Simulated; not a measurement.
Single-point calculation, with input and output: K₂SrCl₄

System: K₂SrCl₄ (7 atoms in the cell).
Method: DFT, PBE, plane waves, PAW, no spin polarisation.

The structure was made by swapping elements on the sites of another compound; it need not be a known phase. Figures and captions count atoms from 1; the log counts them from 0 in places.

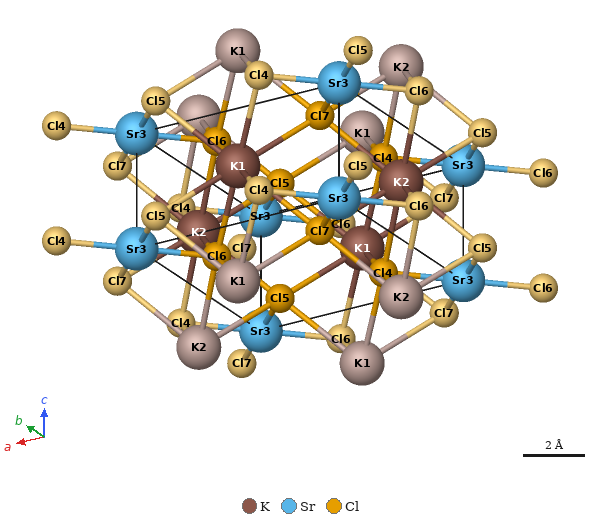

Fig. 1: The input geometry (ball-and-stick view of the cell of the calculation, seen at an oblique angle; neighbours outside the cell are drawn fainter; atoms are numbered from 1 in the order of the input). An atom can appear more than once, as a periodic image.

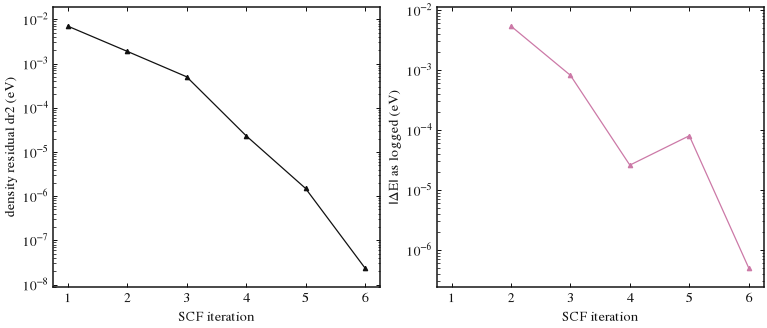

Fig. 2: Convergence of the self-consistent field: density residual dr2 and size of the energy change against the SCF iteration. The residual falls at every step.

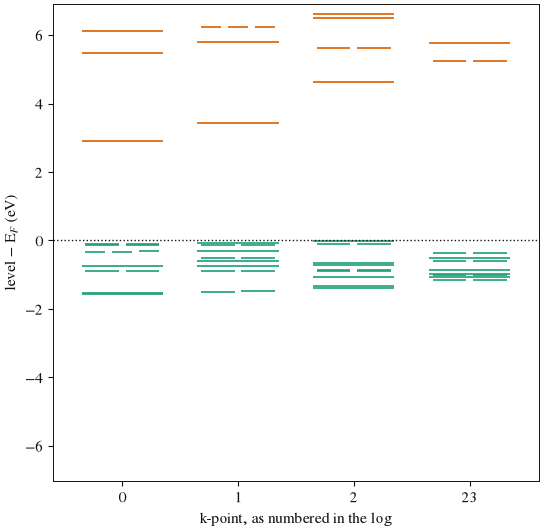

Fig. 3: Kohn–Sham levels near the Fermi level (dotted) at the few k-points that the log prints; levels within 0.02 eV of each other stand side by side. Among these points the highest filled and lowest empty levels are 2.94 eV apart; the gap on the full mesh, 2.92 eV, has an edge at a point that isn't printed.

The input and output of the run follow.

### Input
```yaml
crystal:
  lattice:
    - [7.904527585, 0.0, 0.0]
    - [0.0, 7.904527585, 0.0]
    - [0.0, 0.0, 4.1917295248]
  atoms:
    - { symbol: K, position: [0.5, 0.0, 0.5] }
    - { symbol: K, position: [0.0, 0.5, 0.5] }
    - { symbol: Sr, position: [0.0, 0.0, 0.0] }
    - { symbol: Cl, position: [0.244993399, 0.244993399, 0.0] }
    - { symbol: Cl, position: [0.755006601, 0.244993399, 0.0] }
    - { symbol: Cl, position: [0.755006601, 0.755006601, 0.0] }
    - { symbol: Cl, position: [0.244993399, 0.755006601, 0.0] }
basis:
  ecutwfc: 420
kpoints:
  mp_grid: { grid: [4, 4, 6] }
hamiltonian:
  xc: pbe
scf:
  occupations: { method: tetrahedron }
  algorithm: density_mixing
output:
  forces: true
  eigenvalues: true
  stress: true
```

Launched with:
```bash
dft run input.yaml --threads 1 --pin off --max-ram 2560MiB --backend cpu --events-out ev --progress --plain --runs-dir out
```

### What the program printed
```
Warning: output.forces, output.stress, relax.cell or npt_langevin: where a Kohn–Sham band that disperses or a degenerate level is filled in part under the method tetrahedron, the forces or the stress that this run publishes need not agree with its energy (scf.occupations.method in the input reference, under Limitations); prefer a smearing scheme for the forces or the stress
band count auto-derived: 36 (N_el = 56.0; filled up to band 28; 35 by the electrons, moments and atoms)
Engine: dft, aarch64-unknown-linux-gnu
Pseudopotentials: kind: paw
Pseudopotential: K, paw, valence charge 9, recommended cutoff 420 eV (normal), K.paw
Pseudopotential: Sr, paw, valence charge 10, recommended cutoff 420 eV (normal), Sr.paw
Pseudopotential: Cl, paw, valence charge 7, recommended cutoff 420 eV (normal), Cl.paw
Functional definition: PBE
  parameter kappa = 0.804
  parameter beta = 0.06672455060314922
  exchange = pbe_x(kappa = kappa, mu = beta*pi^2/3)
  correlation = pbe_c(beta = beta)
Crystal: 7 atoms, lattice volume = 261.906 Å³
Basis set: ecut = 420 eV, 5119 PW (Γ), exchange–correlation on 108×108×60 points (8 copies of the dense FFT grid, shifted against one another)
Bands: 36, of which v1, the nominal top of the filled ones, is band 28 counted from 1 (27 counted from 0)
Symmetry: 16 space group operations
Space group: P4/mmm (ITA 123), of the structure as read, at distance tolerance 6.4e-5 Å
k-points: 24 of 96
Non-local potential: K, projectors of the file, l = 0: 3, l = 1: 2, l = 2: 2
Non-local potential: Sr, projectors of the file, l = 0: 3, l = 1: 2, l = 2: 2
Non-local potential: Cl, projectors of the file, l = 0: 2, l = 1: 2, l = 2: 2
PAW form: soft (Blöchl's): semilocal exchange-correlation on the pseudo side does not see the compensation charge
PAW one-centre angular grid: K, 110 points (default); XC on 64 Gauss nodes
PAW one-centre angular grid: Sr, 110 points (default); XC on 64 Gauss nodes
PAW one-centre angular grid: Cl, 110 points (default); XC on 64 Gauss nodes
Initial density: superposition of atomic densities (neutral atoms: chi_scale 0, normalization atom), corrected by the library's trained network
Initial wavefunctions: pseudopotential atomic-orbital guess
Functional: x = pbe(κ = 0.804, μ = 0.2195149727645171), c = pbe(β = 0.06672455060314922)
SCF iter   1: F=—  HF=-10951.409714 eV  |F-HF|=—  |Δ(HF+E_count)|=         —  Δρ=7.79e-4  dr2=7.03e-3  ethr=1.77e-3  ⟨swp⟩=11.8  Hψ=5145  notcnv=0
preconditioner: auto → Resta (q_TF=auto, 2.110 Å⁻¹)  ε∞=2.5  [insulator: Δε(μ)=2.910 eV  Ē_g=13.399 eV  n_scr=38 (ndim 8)  ℏωp=16.2 eV  f_vac=0.158  ε∞_Penn≈2.5  vacuum switching on, ρ_ref=1.3e-2 e/Å³]
SCF iter   2: F=—  HF=-10951.415129 eV  |F-HF|=—  |Δ(HF+E_count)|=   5.41e-3  Δρ=5.61e-4  dr2=1.89e-3  ethr=1.26e-5  ⟨swp⟩=3.5  Hψ=2093  notcnv=0  defer=73
SCF iter   3: F=—  HF=-10951.415946 eV  |F-HF|=—  |Δ(HF+E_count)|=   8.18e-4  Δρ=2.40e-4  dr2=5.02e-4  ethr=3.38e-6  ⟨swp⟩=3.2  Hψ=1622  notcnv=0  defer=73
SCF iter   4: F=—  HF=-10951.415972 eV  |F-HF|=—  |Δ(HF+E_count)|=   2.60e-5  Δρ=7.17e-5  dr2=2.33e-5  ethr=8.97e-7  ⟨swp⟩=3.8  Hψ=1352  notcnv=0  defer=73
SCF iter   5: F=—  HF=-10951.416053 eV  |F-HF|=—  |Δ(HF+E_count)|=   8.03e-5  Δρ=2.30e-5  dr2=1.50e-6  ethr=4.17e-8  ⟨swp⟩=3.9  Hψ=1765  notcnv=0  defer=73
SCF iter   6: F=-10951.416053 eV  HF=-10951.416053 eV  |F-HF|=1.69e-8  |Δ(HF+E_count)|=   5.00e-7  Δρ=2.41e-6  dr2=2.37e-8  ethr=1.79e-10  ⟨swp⟩=7.8  Hψ=4992  notcnv=0
SCF 1 converged in 6 iterations: F = -10951.416053 eV  dr2 = 2.37e-8
  greatest PAW one-centre occupation: 0.987 electrons in one spin orbital (limit 2), on the K atom at site 1 (counted from 0), in its partial waves of l = 0
SCF converged after 6 iterations
Stability not checked: this state was not tested for a lower state beside it, because cold or Methfessel-Paxton smearing, or corrected tetrahedra, fill the levels in a way that the test cannot read (fill_not_monotonic; see scf.lower_state_search)
Free energy (F): -10951.416053 eV
Harris-Foulkes:  -10951.416053 eV  (|F-HF|=1.69e-8)
Internal energy: -10951.416053 eV  (E = F + TS)
E sigma→0 (E₀):  -10951.416053 eV
Fermi energy:    0.241677 eV
--- Per-component energies (eV) ---
  E_band       = -509.974890
  E_kinetic    = 1398.182059
  E_local      = -3496.293011  (includes V_loc(G=0)·N_el)
  E_nonlocal   = 340.879275
  E_hartree    = 1157.377837
  E_xc         = -873.908612
  E_vxc        = -981.928385  (∫ρ·V_xc dr)
  E_paw        = -6895.302593  (= ΣΔE_a)
  E_vpaw       = -85.567173  (= ΣTr[D̂ρ^β])
  E_aug_tail   = 0.000352  (compensation charges beyond the density's cutoff)
  E_ewald      = -2582.351360
  E_smearing   = -0.000000  (= −TS)
  E_closure    = 0.000000  (closes the sum)
  Σ components = -10951.416053   (vs F -10951.416053, Δ=0.00e0)
--- Forces (eV/Å), atoms counted from 1 ---
  atom   1  K      0.00000000    -0.00000000     0.00000000
  atom   2  K      0.00000000     0.00000000     0.00000000
  atom   3  Sr     0.00000000    -0.00000000     0.00000000
  atom   4  Cl     0.00013132     0.00013132     0.00000000
  atom   5  Cl    -0.00013132     0.00013132     0.00000000
  atom   6  Cl    -0.00013132    -0.00013132     0.00000000
  atom   7  Cl     0.00013132    -0.00013132     0.00000000
  max |Σ_I F_I| component: 3.47e-18 eV/Å
--- Stress (GPa, compression-positive) ---
        0.000180       0.000000       0.000000
        0.000000       0.000180       0.000000
        0.000000       0.000000       0.021223
  P = ⅓ Tr σ = 0.0072 GPa (0.072 kbar)
--- Band table (eV; the first three rows and the last of 24) ---
  k-point 0: bands = ["-32.8829", "-27.8290", "-27.8287", "-15.1487", "-15.0572", "-15.0572", "-12.2062", "-12.0364", "-11.9297", "-11.9297", "-11.3137", "-11.3137", "-11.2606", "-11.2584", "-11.1679", "-11.1679", "-1.3278", "-1.3043", "-0.6589", "-0.6589", "-0.5126", "-0.0863", "-0.0863", "-0.0744", "0.0986", "0.0986", "0.1362", "0.1379", "3.1589", "5.7064", "6.3652", "7.1472", "7.1472", "7.2479", "7.2479", "7.2668"]
  k-point 1: bands = ["-32.8813", "-27.8276", "-27.8273", "-15.1804", "-15.0524", "-15.0524", "-12.2135", "-12.0226", "-11.8959", "-11.8959", "-11.3124", "-11.3124", "-11.2866", "-11.2585", "-11.1897", "-11.1897", "-1.2568", "-1.2481", "-0.6545", "-0.6545", "-0.4963", "-0.3596", "-0.2788", "-0.2788", "-0.0563", "0.1097", "0.1097", "0.1619", "3.6809", "6.0530", "6.4804", "6.4918", "6.4918", "7.5332", "7.8832", "7.8832"]
  k-point 2: bands = ["-32.8781", "-27.8246", "-27.8244", "-15.2429", "-15.0428", "-15.0428", "-12.2302", "-11.9948", "-11.8181", "-11.8181", "-11.3423", "-11.3182", "-11.3182", "-11.2514", "-11.2348", "-11.2348", "-1.1607", "-1.0836", "-0.8219", "-0.6540", "-0.6540", "-0.6160", "-0.6160", "-0.4634", "-0.4066", "0.1339", "0.1339", "0.2147", "4.8678", "5.8695", "5.8695", "6.7501", "6.8659", "7.5347", "7.9641", "8.1704"]
  k-point 23: bands = ["-32.8765", "-27.8230", "-27.8230", "-15.2739", "-15.0390", "-15.0390", "-12.0780", "-12.0494", "-11.8534", "-11.8534", "-11.3376", "-11.3284", "-11.2721", "-11.2721", "-11.2572", "-11.2487", "-0.9020", "-0.9020", "-0.8316", "-0.7646", "-0.7596", "-0.7269", "-0.6193", "-0.3657", "-0.3657", "-0.2726", "-0.1138", "-0.1138", "5.4771", "5.4771", "6.0077", "7.2521", "8.1430", "8.1841", "8.1841", "8.4690"]
```

### Results in brief

| quantity | value |
| --- | --- |
| outcome | converged |
| space group (tolerance 0.01 Å) | P4/mmm (123) |
| electrons treated | 56 |
| free energy | −10951.4161 eV |
| Fermi energy | 0.242 eV |
| gap on the k-point mesh | 2.92 eV |
| pressure | 0.01 GPa |
| largest force (length of the vector) | under 0.001 eV/Å |
| hardware | 1 thread of Arm Neoverse V1, 24 GiB of memory available, shared host |
| wall time | 13 s |
| peak memory | 0.5 GiB |

### Remarks

Settings chosen away from the usual ones: scf.algorithm set to density_mixing; scf.occupations.width removed; scf.occupations.method set to tetrahedron (from gaussian).
